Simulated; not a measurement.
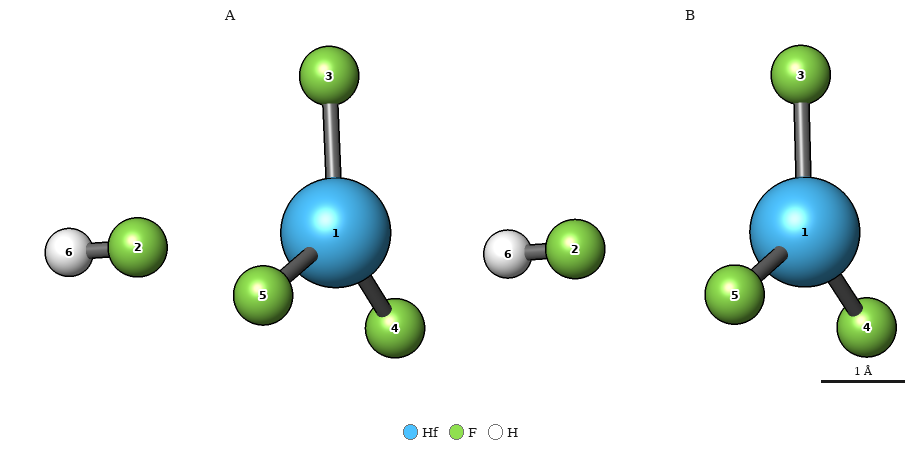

Two geometries of HfHF$_{4}$ (multiplicity 2), drawn at one scale. One is the start of a relaxation, the other its converged end. Style: ball-and-stick. Shown at a tilt.

All numbers below come from an electronic-structure code, UKS BLYP-D4/def2-SVP. (collinear spin; force threshold 0.03 eV/Å; at most 50 steps)

**Which of the two is the end point?**

Structure A is the relaxed one. The run was meant to prepare an end point of a later path (reaction) calculation, from a guessed geometry; whether the relaxed structure still is that end point isn't judged here. F2 moves most after the best rigid fit: 0.31 Å. By element the largest moves are F 0.31 Å, H 0.30 Å, Hf 0.13 Å. Some distances before and after: Hf1–F2 3.175 → 2.739 Å, F2–H6 0.933 → 0.946 Å. The energy falls by 0.051 eV in 4 geometry steps. The largest force component goes from 0.56 to 0.023 eV/Å. Cost: 9.3 s on 4 threads of Arm Neoverse V1, on a shared host, peak memory 0.18 GiB.

Limits of the set-up: the start holds two separate molecules, 3.2 Å apart at their closest, whose relative position is a soft coordinate.
